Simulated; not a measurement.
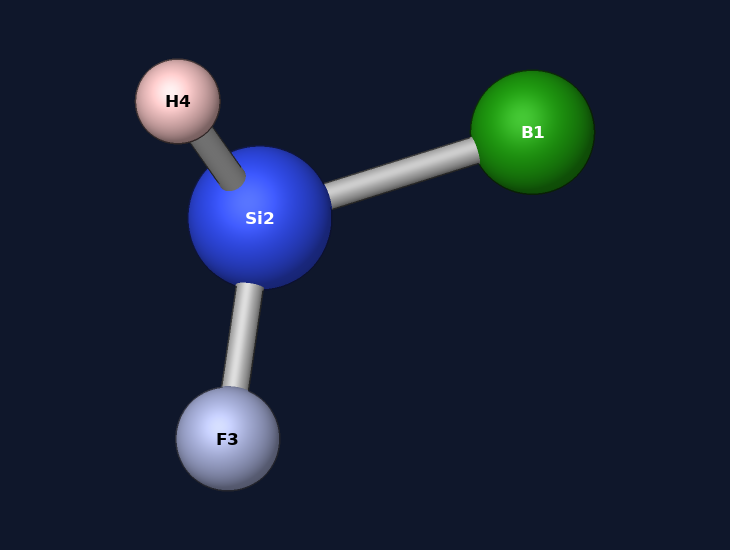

The questions are on Mulliken charges. State: neutral, doublet. The geometry was computed by an optimisation with PBE0-D4/def2-TZVP. No frequency run is at hand to confirm it as a minimum. Properties computed with UKS PBE0-D4/def2-TZVP.

Give the Mulliken charges atom by atom.

```json
{"atom": "B1", "value (e)": "−0.04"}
{"atom": "Si2", "value (e)": "0.34"}
{"atom": "F3", "value (e)": "−0.29"}
{"atom": "H4", "value (e)": "−0.01"}
```

The determinant isn't a pure spin state (⟨S²⟩ up to 0.92).

Mulliken values depend strongly on the basis set and can even reverse the polarity of a bond.

Time and hardware: the PBE0-D4/def2-TZVP relaxation behind this (4 atoms in its input) took 71 s of wall time on 2 threads of Arm Neoverse V2. The host was shared with other jobs. The program was a development build.
